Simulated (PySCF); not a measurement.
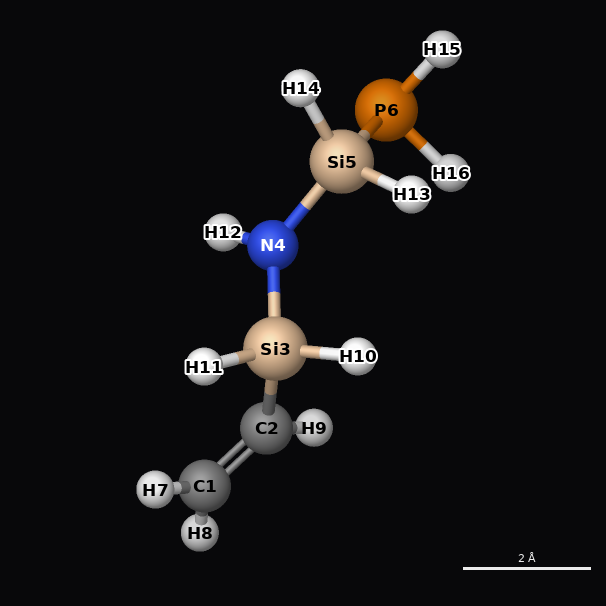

The atoms are numbered. Computed geometry: PBE0-D3(BJ)/def2-SVP optimisation. No frequency run is at hand to confirm it as a minimum.

Give the bond lengths.

| bond | length (Å) | order |
| --- | --- | --- |
| C1–C2 | 1.338 | double |
| C1–H7 | 1.097 | single |
| C1–H8 | 1.096 | single |
| C2–Si3 | 1.867 | single |
| C2–H9 | 1.099 | single |
| Si3–N4 | 1.744 | single |
| Si3–H10 | 1.494 | single |
| Si3–H11 | 1.499 | single |
| N4–Si5 | 1.738 | single |
| N4–H12 | 1.018 | single |
| Si5–P6 | 2.266 | single |
| Si5–H13 | 1.493 | single |
| Si5–H14 | 1.499 | single |
| P6–H15 | 1.430 | single |
| P6–H16 | 1.429 | single |

Run time: the PBE0-D3(BJ)/def2-SVP geometry optimisation behind this (16 atoms in its input) took 2.3 min (wall time) on one thread (processor not recorded).
